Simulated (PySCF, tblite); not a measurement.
# C4H12GeS: geometry, infrared bands and NMR shifts

What infrared bands and NMR shifts should C4H12GeS (`C[S][GeH2][CH](C)C`) show?

Computed with tblite 0.8.0 and PySCF 2.14.0, with density-fitted response routines of our own, on a single molecule in the gas phase. Atoms count from 0, in the outputs and in this text.

## (1) Starting geometry

18 atoms, charge 0, multiplicity 1; geometry from: force field or distance geometry start.

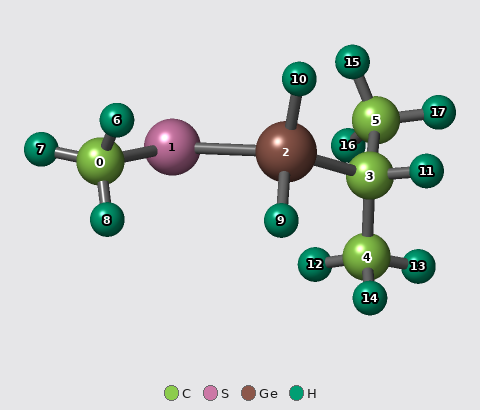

As it starts; carbon green, sulfur pink, germanium brown, hydrogen teal, atoms numbered.

## (2) Geometry optimisation with GFN2-xTB

Job settings and geometry (Å):

```
{"job": {"kind": "relax", "xc": "GFN2-xTB", "basis": "xTB"}, "charge": 0, "multiplicity": 1}
C      3.479800     0.096600    -0.069000
S      1.837700    -0.432300    -0.703100
Ge     0.441800    -0.178300     1.017200
C     -1.410600    -0.042600     0.441800
C     -1.704600     1.232300    -0.308000
C     -1.877000    -1.215000    -0.389100
H      3.605500    -0.451200     0.892000
H      4.291700    -0.165300    -0.773200
H      3.442900     1.164400     0.182900
H      0.804200     1.189200     1.673600
H      0.684500    -1.254700     2.072300
H     -2.078600    -0.025900     1.352600
H     -1.150800     1.253700    -1.256000
H     -2.788900     1.257500    -0.530000
H     -1.489800     2.100800     0.349700
H     -1.311600    -2.150500    -0.161400
H     -1.840500    -0.959800    -1.474000
H     -2.944500    -1.412400    -0.124400
```

On the command line:

```
$ OMP_NUM_THREADS=1 python probes_run.py task.json out
```

The driver reads the jobs from task.json and runs them one after another.

The log of the run:

```text
step      E/eV     max force
  0    -540.21153    1.448
  1    -540.34986    0.770
  2    -540.40806    0.512
  3    -540.43631    0.504
  4    -540.46598    0.379
  5    -540.48000    0.257
  6    -540.48875    0.176
  7    -540.49459    0.214
  8    -540.50003    0.193
  9    -540.50404    0.159
 10    -540.50672    0.114
 11    -540.50858    0.119
 12    -540.51050    0.109
 13    -540.51306    0.146
 14    -540.51648    0.141
 15    -540.52066    0.201
 16    -540.52519    0.218
 17    -540.52957    0.152
 18    -540.53344    0.158
 19    -540.53696    0.155
 20    -540.54080    0.249
 21    -540.54526    0.258
 22    -540.55042    0.255
 23    -540.55610    0.284
 24    -540.56146    0.205
 25    -540.56570    0.166
 26    -540.56906    0.160
 27    -540.57214    0.174
 28    -540.57397    0.164
 29    -540.57505    0.157
 30    -540.57684    0.079
 31    -540.57773    0.074
 32    -540.57921    0.091
 33    -540.58045    0.111
 34    -540.58190    0.094
 35    -540.58290    0.076
 36    -540.58392    0.080
 37    -540.58498    0.098
 38    -540.58629    0.093
 39    -540.58751    0.069
 40    -540.58844    0.060
 41    -540.58915    0.079
 42    -540.58984    0.081
 43    -540.59052    0.064
 44    -540.59110    0.049
 45    -540.59158    0.065
 46    -540.59204    0.084
 47    -540.59255    0.080
 48    -540.59307    0.051
 49    -540.59343    0.037
 50    -540.59364    0.031
 51    -540.59380    0.037
 52    -540.59395    0.037
 53    -540.59412    0.046
 54    -540.59432    0.037
 55    -540.59467    0.051
 56    -540.59495    0.051
 57    -540.59525    0.039
 58    -540.59542    0.030
 59    -540.59554    0.027
 60    -540.59563    0.030
 61    -540.59572    0.026
 62    -540.59581    0.022
 63    -540.59588    0.020
 64    -540.59595    0.021
 65    -540.59602    0.019
 66    -540.59609    0.023
 67    -540.59615    0.028
 68    -540.59622    0.027
 69    -540.59633    0.031
 70    -540.59652    0.049
 71    -540.59676    0.050
 72    -540.59695    0.032
 73    -540.59708    0.028
 74    -540.59718    0.028
 75    -540.59733    0.041
 76    -540.59753    0.044
 77    -540.59772    0.028
 78    -540.59783    0.025
 79    -540.59791    0.020
 80    -540.59798    0.024
 81    -540.59805    0.020
 82    -540.59810    0.018
 83    -540.59814    0.018
 84    -540.59819    0.018
 85    -540.59825    0.023
 86    -540.59832    0.021
 87    -540.59838    0.017
 88    -540.59842    0.020
 89    -540.59848    0.021
 90    -540.59856    0.024
 91    -540.59865    0.025
 92    -540.59872    0.025
 93    -540.59882    0.027
 94    -540.59895    0.042
 95    -540.59909    0.044
 96    -540.59922    0.030
 97    -540.59929    0.023
 98    -540.59936    0.019
 99    -540.59945    0.037
100    -540.59956    0.060
101    -540.59970    0.061
102    -540.59986    0.034
103    -540.59997    0.016
104    -540.60000    0.016
105    -540.60005    0.013
106    -540.60007    0.015
107    -540.60009    0.009
```

Step by step: (not every step is listed)

```csv
step,energy from step 0 (eV),largest force (eV/Å)
0,0.0000,1.4476
1,-0.1383,0.7696
2,-0.1965,0.5118
3,-0.2248,0.5044
4,-0.2544,0.3788
5,-0.2685,0.2575
6,-0.2772,0.1758
7,-0.2831,0.2138
8,-0.2885,0.1926
17,-0.3180,0.1519
26,-0.3575,0.1596
35,-0.3714,0.0761
44,-0.3796,0.0493
53,-0.3826,0.0458
62,-0.3843,0.0219
71,-0.3852,0.0497
80,-0.3864,0.0245
89,-0.3869,0.0209
98,-0.3878,0.0193
102,-0.3883,0.0336
103,-0.3884,0.0163
104,-0.3885,0.0156
105,-0.3885,0.0134
106,-0.3885,0.0146
107,-0.3886,0.0094
```

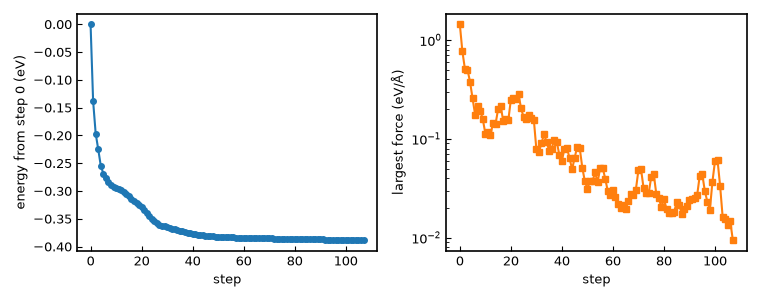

Energy and largest force along the relaxation.

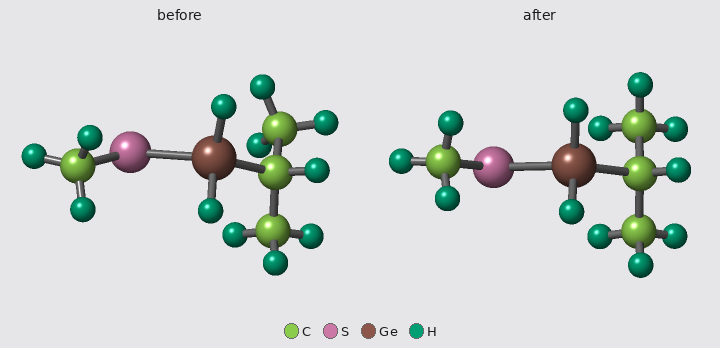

Before and after, at one scale.

Distances of close pairs at the start and the end, largest changes first:

```csv
bond,before (Å),after (Å),change (Å)
Ge2–C3,1.944,2.005,+0.061
C3–H11,1.130,1.094,-0.036
Ge2–H9,1.560,1.525,-0.035
C5–H17,1.117,1.089,-0.028
C0–H6,1.113,1.086,-0.027
C5–H15,1.117,1.090,-0.027
C5–H16,1.115,1.089,-0.026
C0–H7,1.106,1.085,-0.021
```

The next job starts from the end point, and lists it.

## (3) Harmonic vibrations with GFN2-xTB

Job settings and geometry (Å):

```
{"job": {"kind": "ir", "xc": "GFN2-xTB", "basis": "xTB"}, "charge": 0, "multiplicity": 1}
C      3.383147     0.005306    -0.055164
S      1.734748    -0.085625    -0.829183
Ge     0.468303     0.004979     0.991918
C     -1.469860    -0.004648     0.478239
C     -1.816448     1.252587    -0.307246
C     -1.787334    -1.261661    -0.319902
H      3.517052    -0.825462     0.631726
H      4.103765    -0.061351    -0.863407
H      3.495051     0.951855     0.465862
H      0.871354     1.240943     1.789068
H      0.846548    -1.167176     1.891548
H     -2.051301    -0.015988     1.404981
H     -1.223526     1.301996    -1.219409
H     -2.869997     1.253921    -0.583826
H     -1.614390     2.145221     0.284035
H     -1.545540    -2.154770     0.255863
H     -1.205994    -1.277924    -1.240853
H     -2.844337    -1.295885    -0.580186
```

The log of the run:

```text
mode    cm-1     km/mol
  1      32.2      3.78
  2      41.4      0.96
  3      74.4      1.09
  4     107.8      0.02
  5     165.2      1.28
  6     197.5      0.35
  7     227.1      0.03
  8     243.5      0.29
  9     277.9      3.44
 10     378.6     26.30
 11     404.2     19.15
 12     410.2     59.01
 13     519.1      1.31
 14     574.9      0.26
 15     659.0    441.88
 16     715.5      6.82
 17     835.1    262.07
 18     925.2      1.89
 19     940.8      3.65
 20     945.6      0.06
 21     952.6     11.20
 22     988.1      1.25
 23    1025.7     15.96
 24    1138.0      1.25
 25    1166.6      3.30
 26    1238.7     22.90
 27    1300.3      0.01
 28    1320.1      2.50
 29    1407.5      6.87
 30    1418.6      2.96
 31    1448.5      4.29
 32    1455.4      8.36
 33    1486.0      0.37
 34    1495.6      1.49
 35    1497.0      5.12
 36    1502.7      6.57
 37    1793.0    296.48
 38    1860.5    585.40
 39    2918.2     49.00
 40    3001.1     22.10
 41    3004.9     35.13
 42    3007.7     12.65
 43    3010.1    104.58
 44    3014.9     14.72
 45    3017.1      2.88
 46    3018.3     43.21
 47    3022.0     10.04
 48    3056.3      3.63
```

Which atoms move in the most intense modes:

```
cm⁻¹  km/mol                                  atoms
 410    59.0            H10 36 %, H9 35 %, Ge2 11 %
 659   441.9                      H10 44 %, H9 41 %
 835   262.1                      H9 49 %, H10 48 %
1793   296.5                      H10 51 %, H9 48 %
1860   585.4                      H9 50 %, H10 48 %
2918    49.0                               H11 93 %
3010   104.6           H17 34 %, H13 26 %, H16 20 %
3018    43.2  H12 32 %, H16 21 %, H13 12 %, H6 11 %
```

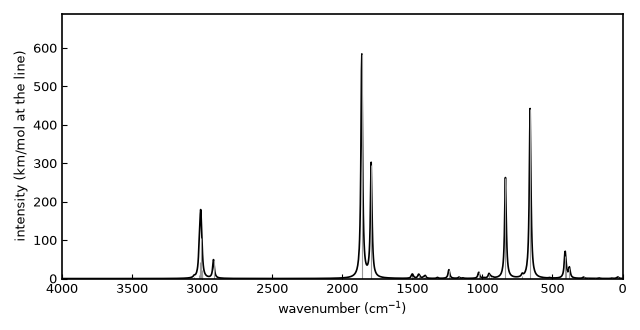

The infrared spectrum from these modes, unscaled. Lines are broadened to a width of 14 cm⁻¹ (Lorentzian).

## (4) Shielding tensors: PBE0/pcSseg-1

Same as in step 3 but for these lines:

```diff
@@ -1,2 +1,2 @@
-{"job": {"kind": "ir", "xc": "GFN2-xTB", "basis": "xTB"}, "charge": 0, "multiplicity": 1}
+{"job": {"kind": "nmr", "xc": "PBE0", "basis": "pcSseg-1"}, "charge": 0, "multiplicity": 1}
 C      3.383147     0.005306    -0.055164
```

Method: GIAO PBE0/pcSseg-1 NMR shielding, non-relativistic, gas phase.

The log of the run:

```text
coarse grid: 64120 points
cycle   1  E = -2633.9211960500  dE = -3.962e-01  |g| = 9.272e-01  |ddm| = 3.689e+00
cycle   2  E = -2633.8802877240  dE =  4.091e-02  |g| = 9.914e-01  |ddm| = 1.180e+00
cycle   3  E = -2634.0023480595  dE = -1.221e-01  |g| = 1.003e-01  |ddm| = 7.704e-01
cycle   4  E = -2634.0042674190  dE = -1.919e-03  |g| = 3.198e-02  |ddm| = 1.271e-01
cycle   5  E = -2634.0045259198  dE = -2.585e-04  |g| = 6.164e-03  |ddm| = 3.272e-02
cycle   6  E = -2634.0045346776  dE = -8.758e-06  |g| = 1.930e-03  |ddm| = 8.069e-03
final grid: 134080 points
cycle   7  E = -2634.0045652993  dE =  6.052e-07  |g| = 2.544e-03  |ddm| = 5.823e-03
cycle   8  E = -2634.0045637586  dE =  1.541e-06  |g| = 3.584e-03  |ddm| = 6.984e-03
cycle   9  E = -2634.0045671647  dE = -3.406e-06  |g| = 2.229e-04  |ddm| = 3.787e-03
cycle  10  E = -2634.0045671754  dE = -1.064e-08  |g| = 3.304e-05  |ddm| = 2.632e-04
cycle  11  E = -2634.0045671756  dE = -2.265e-10  |g| = 6.280e-06  |ddm| = 3.625e-05
converged SCF energy = -2634.0045671756

GIAO shielding tensors (ppm)
atom      isotropic    diamagn.    paramagn.     s11        s22        s33       span
  0 C      171.896     250.071     -78.175    161.834    162.829    191.025     29.191
  1 S      736.724    1060.060    -323.336    613.354    664.213    932.606    319.252
  2 Ge    1375.552    2758.417   -1382.865   1269.002   1327.011   1530.642    261.640
  3 C      161.038     250.058     -89.020    156.952    157.875    168.286     11.334
  4 C      164.821     247.828     -83.007    149.503    158.936    186.024     36.521
  5 C      164.811     248.048     -83.237    150.342    158.639    185.453     35.111
  6 H       29.769      29.528       0.241     23.607     27.791     37.908     14.301
  7 H       29.587      28.412       1.175     23.483     26.320     38.957     15.473
  8 H       29.724      29.595       0.129     23.558     27.702     37.911     14.353
  9 H       26.959      31.141      -4.182     20.604     22.249     38.025     17.421
 10 H       26.909      31.078      -4.169     20.472     22.155     38.100     17.628
 11 H       30.117      32.350      -2.233     26.839     26.985     36.525      9.686
 12 H       30.414      31.180      -0.766     25.186     31.245     34.811      9.624
 13 H       30.497      29.562       0.935     25.907     27.461     38.124     12.217
 14 H       30.184      30.500      -0.316     25.045     28.401     37.105     12.060
 15 H       30.173      30.604      -0.431     25.030     28.495     36.995     11.965
 16 H       30.489      31.296      -0.807     25.218     31.457     34.792      9.574
 17 H       30.488      29.619       0.869     25.884     27.416     38.163     12.279
```

Wall time 1.9 min (1 thread of Intel Xeon at 2.50GHz, shared host); peak memory 0.8 GiB.

Shifts follow as δ = σ(reference) − σ, with reference shieldings (ppm) from runs at the same level and on the same kind of geometry: 1H TMS 31.72, 13C TMS 186.9, 33S CS2 504, 73Ge GeMe4 1331. The references are single molecules in the gas phase. Atoms listed in one row are averaged.

| atoms | environment | σ (ppm) | δ (ppm) |
| --- | --- | --- | --- |
| C3 | sp3 CH bonded to Ge | 161.0 | 25.9 |
| C4, C5 | methyl carbon | 164.8 | 22.1 |
| C0 | methyl carbon bonded to S | 171.9 | 15.0 |
| H9, H10 | hydrogen on a germanium bonded to C, S | 26.93 | 4.78 |
| H6, H7, H8 | hydrogen on a methyl carbon bonded to S | 29.69 | 2.02 |
| H11 | hydrogen on an sp3 CH bonded to Ge | 30.12 | 1.60 |
| H12, H13, H14, H15, H16, H17 | hydrogen on a methyl carbon | 30.37 | 1.34 |
| S1 | sulfur bonded to C, Ge | 737 | -233 |
| Ge2 | germanium bonded to C, S, 2 H | 1376 | -45 |

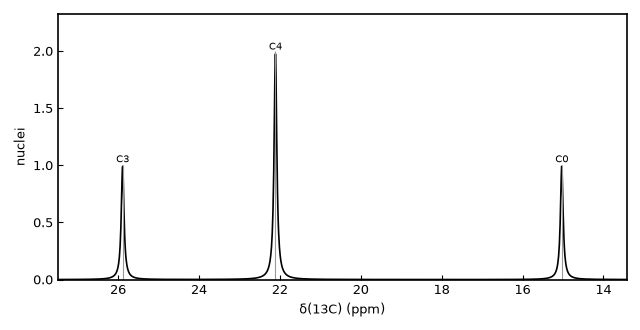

13C lines at the computed shifts, without couplings. Lines are broadened to a width of 0.08 ppm (Lorentzian).

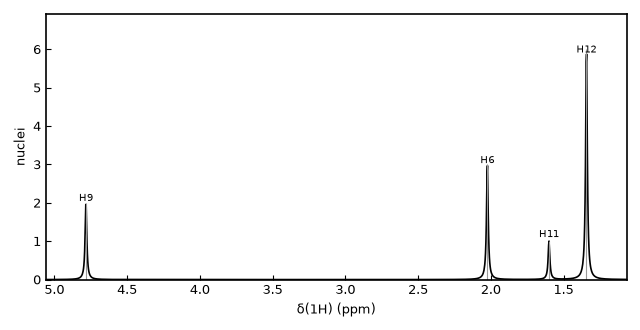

1H lines at the computed shifts, without couplings. Lines are broadened to a width of 0.01 ppm (Lorentzian).

Charges from the same density, by scheme (e):

```
 atoms  Mulliken    IAO  Hirshfeld  ESP fit
    C0     -0.38  -0.49      -0.12    -0.38
    S1     -0.26  -0.18      -0.11    -0.23
   Ge2      0.34   0.54       0.31     0.03
    C3     -0.59  -0.30      -0.08     0.37
C4, C5     -0.21  -0.41      -0.12    -0.52
```

Mulliken charges:

C0 -0.38; S1 -0.26; Ge2 0.34; C3 -0.59; C4 -0.21; C5 -0.21; H6 0.15; H7 0.16; H8 0.15; H9 -0.01; H10 0.00; H11 0.14; H12 0.12; H13 0.12; H14 0.12; H15 0.12; H16 0.12; H17 0.12

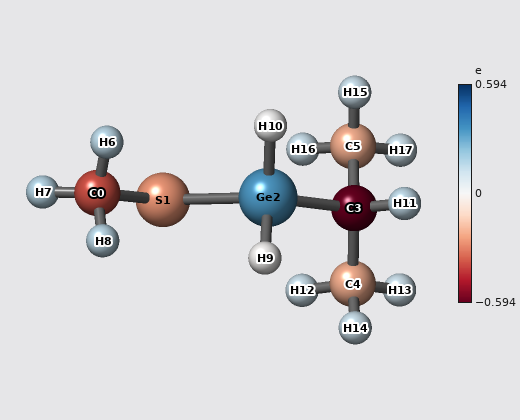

Mulliken charges, as colours on the atoms.

Mayer bond orders: C0–S1 0.98, S1–Ge2 1.00, Ge2–C3 0.93, C3–C4 1.01, C3–C5 1.01.

The fields below are evaluated on a grid from the run's orbitals.

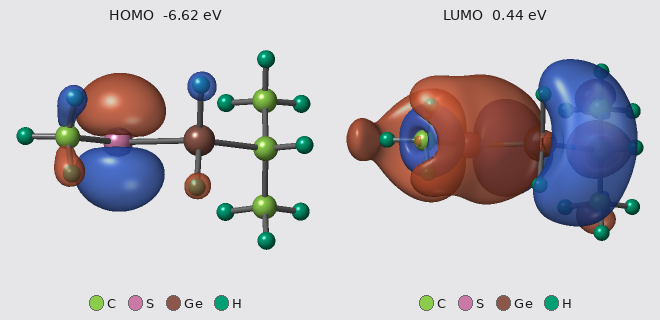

PBE0/pcSseg-1 orbitals near the gap, drawn at the value that encloses 70 % of each; the two colours are the two signs.

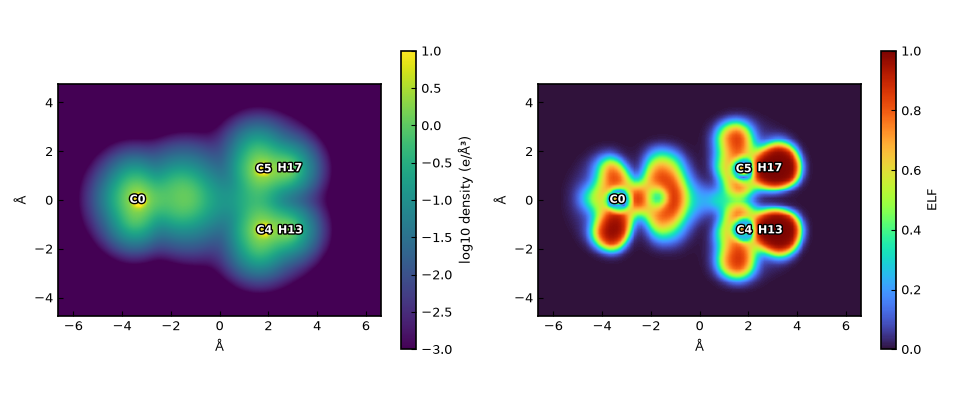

Density (left) and ELF (right) in a plane through or near 5 of the atoms.

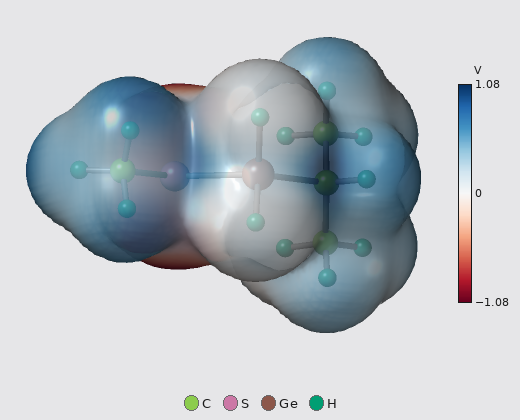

The potential that a unit positive charge feels on the 0.002 e/bohr³ surface, from -1.08 V near S1 to 0.80 V near H7.

## (5) Summary of results

```
                                                               quantity                       value
                              strongest single infrared mode (GFN2-xTB)       1860 cm⁻¹, 585 km/mol
                                           zero-point energy (GFN2-xTB)               90.4 kcal/mol
13C shifts against TMS (PBE0/pcSseg-1, means over atoms taken as alike)        25.9, 22.1, 15.0 ppm
 1H shifts against TMS (PBE0/pcSseg-1, means over atoms taken as alike)  4.78, 2.02, 1.60, 1.34 ppm
                                 33S shifts against CS2 (PBE0/pcSseg-1)                    -233 ppm
                              73Ge shifts against GeMe4 (PBE0/pcSseg-1)                     -45 ppm
                                  surface potential, least and greatest          -1.08 V and 0.80 V
```

**Reading.** The optimisation took 107 steps and gained 0.389 eV; among the close pairs (by a distance rule), Ge2–C3 changed most, from 1.944 to 2.005 Å. All 48 modes are real, so the xTB geometry is a minimum. The strongest single mode, at 1860 cm⁻¹, moves mainly H9 and H10. GFN2-xTB is a fitted tight-binding method: band positions and strengths are rough. Its intensities can rank the bands wrongly. At PBE0/pcSseg-1: The widest tensor belongs to S1: span 319 ppm, with a paramagnetic part of -323 ppm. Spin-orbit coupling is left out, which matters for shieldings and couplings at and beside the heavy atoms.
